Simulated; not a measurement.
# 1 ML Cr on W(001), 2 substrate layers: which magnetic order is lowest, part 2 of 2

Does 1 ML Cr on W(001), 2 substrate layers prefer parallel or opposed moments?

Plane-wave spin-polarised DFT; first run at LDA; each input names its own settings.

So far, largest site moment (μB): step 4 (run 1 (ferro +)) 2.03.

**5. Run 2 (antiferro q=(1/2,1/2,0) +−)**

Level of this step: LDA; plane-wave spin-polarised DFT, collinear, PAW, self-consistent single point; PAW set soft_1.

Wavevectors q are in fractions of the reciprocal vectors of the first cell as typed.

Now an order with opposed moments, at the same cutoff and smearing.

This order needs a doubled cell of 6 atoms.

input.yaml

```yaml
crystal:
  lattice:
    - [6.32938, 0.0, 0.0]
    - [3.16469, 3.16469, 0.0]
    - [0.0, 0.0, 17.002461]
  atoms:
    - { symbol: W, position: [0.0, 0.0, 0.42322154] }
    - { symbol: W, position: [0.5, 0.0, 0.42322154] }
    - { symbol: W, position: [0.0, 0.5, 0.50396203] }
    - { symbol: W, position: [0.5, 0.5, 0.50396203] }
    - { symbol: Cr, position: [0.0, 0.0, 0.57758742], spin: 2.5 }
    - { symbol: Cr, position: [0.5, 0.0, 0.57758742], spin: -2.5 }
magnetization:
  spin_polarized: true
kpoints:
  mp_grid: { grid: [7, 14, 1] }
hamiltonian:
  xc: lda
  pseudopotentials: { kind: paw, paw: { folder: soft_1 }, xc_functional: pbe }
scf:
  occupations: { method: fermi_dirac, width: 0.05 }
  lower_state_search: "off"
checkpoint:
  write: ground.run
  compress: false
  write_wavefunctions: false
  write_every: 100000
output:
  write_density: true
  write_potential: true
  elf: true
  volumetric_format: npy
```

Launch:

```sh
dft run input.yaml --threads 4 --pin off --max-ram 8192MiB --backend cpu --events-out ev --progress --plain --runs-dir out
```

Numbers of over 12 decimals in the logs are rounded to 6 here.

Log:

```text
[...]
Crystal: 6 atoms, lattice volume = 340.568 Å³
Basis set: ecut = 420 eV, 6705 PW (Γ)
Bands: 54, of which v1, the nominal top of the filled ones, is band 42 counted from 1 (41 counted from 0)
Symmetry: 8 space group operations
[...]
k-points: 20 of 98
[...]
Starting moments: Σ|m| = 5 μB on 2 of 6 sites
Starting magnetic order: antiferromagnet; a translation exchanges its spin sublattices: spin-degenerate at every k-point
[...]
the translation (0.5, 0, 0) carries every atom to within crystal.symmetry.tolerance of an atom of its element with the starting moment reversed, but both spin channels are solved: the dense FFT box has an odd point count along it
SCF iter   1: F=—  HF=-47170.786133 eV  |F-HF|=—  |Δ(HF+E_count)|=         —  Δρ=8.57e-2 (↑8.57e-2 ↓8.57e-2)  dr2=1.65e2  dr2_m=7.03e0  M=0.000 μB ∫|m|=1.979 μB  β_m=0.30  ethr=3.10e-3  ⟨swp⟩=9.9  Hψ=10866  notcnv=0  defer=2
[...]
SCF iter  27: F=-47158.071289 eV  HF=-47158.071289 eV  |F-HF|=1.16e-10  |Δ(HF+E_count)|=  1.46e-11  Δρ=9.94e-8 (↑6.97e-8 ↓9.94e-8)  dr2=1.18e-10  dr2_m=9.45e-12  M=-0.000 μB ∫|m|=4.644 μB  ethr=1.00e-12  ⟨swp⟩=1.4  Hψ=4666  notcnv=0
SCF 1 converged in 27 iterations: F = -47158.071289 eV  dr2 = 1.18e-10
[...]
WARN: The output density's exchange-correlation potential varies sharply where the density is thin. Do not read a vacuum level from v_tot or v_xc, or from such a field of the output density. On a cell that repeats whose density bears no net charge and no dipole along the vacuum's axis use v_es (v_loc + v_h of the components); under efield.dipole_correction with no amplitude use v_es + v_field, which holds any externa [...]
SCF converged after 27 iterations
[...]
Magnetization: -0.0000 μB (42.0000 up, 42.0000 down)
Absolute magnetization: 4.6551 μB (∫|ρ↑−ρ↓|, with the PAW one-centre terms)
[...]
Per-site moments (μB) at R_I (Å): [(0.084620, 1.082647), (-0.084619, 1.082647), (2.8791719504298146e-7, 1.057696), (2.879171948532235e-7, 1.057696), (1.847852, 1.057696), (-1.847858, 1.057696)]
Free energy (F): -47158.071289 eV
[...]
Internal energy: -47157.993761 eV  (E = F + TS)
E sigma→0 (E₀):  -47158.032525 eV
Entropy (-TS):   -0.077528 eV (-12.921 meV/atom)
Fermi energy:    2.303545 eV
[...]
--- Band table (eV; the first three rows and the last of 40) ---
  k-point 0 ↑: bands = [... 38 lower, 1.8550, 1.8550, 1.9019, 1.9019, 2.1321, 3.0874, 3.0938, 3.0938, ... 8 higher]
  k-point 1 ↑: bands = [... 38 lower, 1.7673, 1.9829, 2.0132, 2.0574, 2.2428, 2.8717, 2.9178, 3.0721, ... 8 higher]
  k-point 2 ↑: bands = [... 38 lower, 1.5124, 1.9740, 2.1490, 2.1782, 2.5249, 2.6773, 2.7214, 2.9845, ... 8 higher]
  k-point 19 ↓: bands = [... 38 lower, 1.2955, 1.6622, 1.7094, 2.2178, 2.3439, 2.3663, 2.4499, 2.5650, ... 8 higher]
```

Elapsed: 59 s, on 4 threads of Arm Neoverse V1, shared host; peak memory 1.2 GiB; 3.8 min of CPU time.

Site moment by atom:

| atom | site moment (μB) |
| --- | --- |
| W1 | 0.08 |
| W2 | -0.08 |
| W3 | 0.00 |
| W4 | 0.00 |
| Cr5 | 1.85 |
| Cr6 | -1.85 |

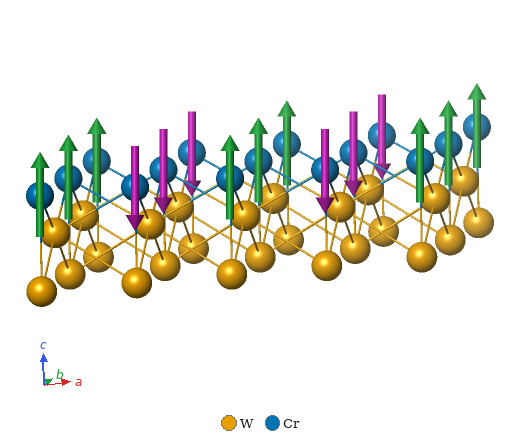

Site moment as arrows, the longest 1.85 μB. Up and down stand for the sign. Arrows give size and sign along the axis of quantisation, drawn up and down the page. The two directions have two colours. 2×2×1 cells are drawn. Some periodic images of atoms are drawn too.

The run ends antiferromagnetic, with moments up to 1.85 μB, 39.4 meV an atom above the first run in free energy.

**6. Order 3, typed as antiferro q=(0,1/2,0) +−**

A self-consistent run from these starting moments shows which magnetic state they lead to.

The cell is doubled to 6 atoms to hold this order.

This run holds the same structure in another cell (a 6.329 → 3.165 Å, b 4.476 → 6.329 Å, γ 45.0 → 90.0°).

input.yaml, the sections that differ from step 5:

```yaml
crystal:
  lattice:
    - [3.16469, 0.0, 0.0]
    - [0.0, 6.32938, 0.0]
    - [0.0, 0.0, 17.002461]
  atoms:
    - { symbol: W, position: [0.0, 0.0, 0.42322154] }
    - { symbol: W, position: [0.0, 0.5, 0.42322154] }
    - { symbol: W, position: [0.5, 0.25, 0.50396203] }
    - { symbol: W, position: [0.5, 0.75, 0.50396203] }
    - { symbol: Cr, position: [0.0, 0.0, 0.57758742], spin: 2.5 }
    - { symbol: Cr, position: [0.0, 0.5, 0.57758742], spin: -2.5 }
kpoints:
  mp_grid: { grid: [14, 7, 1] }
# magnetization, hamiltonian, scf, checkpoint: as in step 5
# output: removed
```

Log:

```text
[...]
Crystal: 6 atoms, lattice volume = 340.568 Å³
Basis set: ecut = 420 eV, 6651 PW (Γ)
Bands: 54, of which v1, the nominal top of the filled ones, is band 42 counted from 1 (41 counted from 0)
Symmetry: 4 space group operations
[...]
k-points: 32 of 98
[...]
Starting moments: Σ|m| = 5 μB on 2 of 6 sites
[...]
Per-site moments (μB) at R_I (Å): [(-0.033127, 1.082647), (0.033147, 1.082647), (-1.6428292984579672e-6, 1.057696), (-1.6428292987503271e-6, 1.057696), (1.950184, 1.057696), (-1.950107, 1.057696)]
Free energy (F): -47158.099519 eV
[...]
Internal energy: -47157.988747 eV  (E = F + TS)
E sigma→0 (E₀):  -47158.044133 eV
Entropy (-TS):   -0.110772 eV (-18.462 meV/atom)
Fermi energy:    2.308127 eV
[...]
[key lines of the parts left out:]
SCF converged after 31 iterations
Magnetization: 0.0001 μB (42.0001 up, 41.9999 down)
```

Elapsed: 90 s, on 4 threads; peak memory 1.2 GiB.

Site moment by atom:

| atom | site moment (μB) |
| --- | --- |
| W1 | -0.03 |
| W2 | 0.03 |
| W3 | 0.00 |
| W4 | 0.00 |
| Cr5 | 1.95 |
| Cr6 | -1.95 |

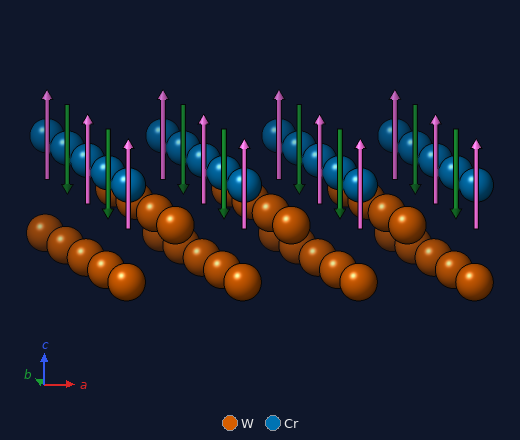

Site moment as arrows, the longest 1.95 μB. Up and down stand for the sign. Arrows give size and sign along the axis of quantisation, drawn up and down the page. The two directions have two colours. 3×2×1 cells are drawn. Some periodic images of atoms are drawn too.

The run ends antiferromagnetic, with moments up to 1.95 μB, 34.7 meV an atom above the first run in free energy.

**7. The states side by side**

Lowest of the starts tried; no proof of the ground state. Ranking, by row:

| typed order | final state | order kept | energy over the lowest (meV an atom) | energy (meV a magnetic atom) | largest moment (μB) | net moment (μB a cell) | atoms |
| --- | --- | --- | --- | --- | --- | --- | --- |
| ferro + | ferromagnetic | yes | 0 | 0 | 2.03 | 2.407 | 3 |
| antiferro q=(0,1/2,0) +- | antiferromagnetic | yes | 34.73 | 104.2 | 1.95 | 0 | 6 |
| antiferro q=(1/2,1/2,0) +- | antiferromagnetic | yes | 39.44 | 118.3 | 1.848 | 0 | 6 |

**8. Against a Heisenberg model**

Couplings from a run on the lowest state (constrained moments), for some of the shells:

| pair | distance (Å) | mean J (meV) | range within the shell (meV) |
| --- | --- | --- | --- |
| Cr–Cr | 3.16 | 12.4 | 0 |
| Cr–Cr | 4.48 | 3.41 | 0 |

With E = −Σ J e·e over ordered pairs, summed pair by pair out to 6.33 Å, the orders cost (meV a magnetic atom):

| typed order | self-consistent | from the couplings |
| --- | --- | --- |
| ferro + | 0.0 | 0.0 |
| antiferro q=(0,1/2,0) +- | 104.2 | 76.8 |
| antiferro q=(1/2,1/2,0) +- | 118.3 | 99.0 |

**9. Results**

```
lowest state found                : ferromagnetic (typed ferro +)
largest site moment in that state : 2.03 μB
net moment a cell in that state   : 2.41 μB
next state                        : antiferromagnetic, 104 meV a magnetic atom higher
```

**Reading.** Of the runs that finished, the ferromagnetic state from the start «ferro +» lies lowest, with moments up to 2.03 μB, 104 meV a magnetic atom below the next, an antiferromagnetic state. The couplings rank the orders as the self-consistent runs do; the largest miss is 27.4 meV, on an order at 104 meV.

Caveats: Only free energies at a smearing of 0.05 eV are compared; with states at the Fermi level the differences shift at zero width. Only the starts of this study were tried, which is no proof of the ground state: further patterns and wavevectors are not in the ranking. The program's own search for lower states was off in the run that this rests on.

[Logs and program files are shortened in this print: banners, set-up blocks, solver, clock and traceback lines can be left out without a mark of their own.]

[Logs are printed without paths, hosts, clocks, repeated set-up lines and the standing remarks that a program may print on its own settings, such as how far it seeks lower states.]

[Hosts, paths, dates, database ids (printed as entryN), source tags and the programs' standing remarks are cut or masked in the printed files.]

[Where a cell is said to come from a database of computed structures, the database is the Materials Project.]
